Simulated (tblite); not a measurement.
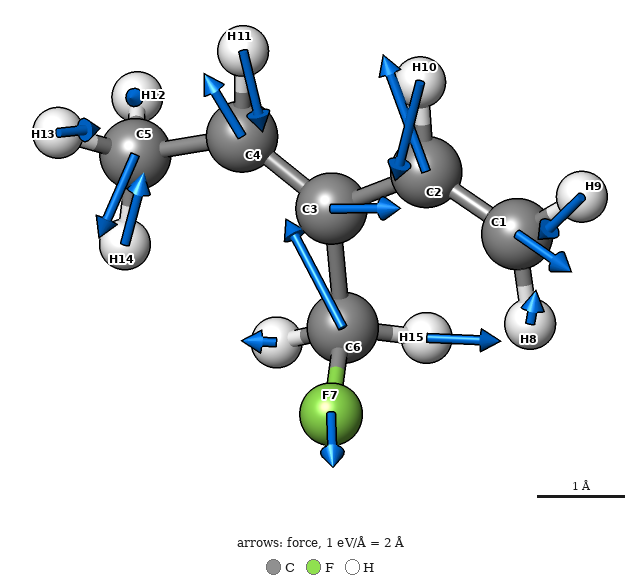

Starting geometry of C6H9F with the computed forces as blue arrows. A ball-and-stick model, seen at a tilt.

Level of theory: tblite, GFN2-xTB geometry optimisation, gas phase. 

> Is this structure relaxed? If not, where do the atoms go?

It isn't relaxed: the largest force vector, on a C atom, is 0.74 eV/Å. The final displacements follow the starting forces only in part (cosine between the two patterns 0.44). After 26 geometry steps the energy has fallen by 1.10 kcal/mol. The atom that moves furthest after the best rigid fit is an H atom (0.054 Å). Largest moves by element: H 0.054 Å, C 0.029 Å, F 0.025 Å. Some distances before and after: C–H 1.105 → 1.083 Å, C–F 1.363 → 1.381 Å, C–H 1.090 → 1.077 Å, C–C 1.516 → 1.505 Å. Among the angles between lasting bonds that change: H–C–H 106.8° → 109.4°, C–C–H 116.9° → 119.3°. The run took 0.1 s on 1 thread of Arm Neoverse V2, with other jobs on the host.
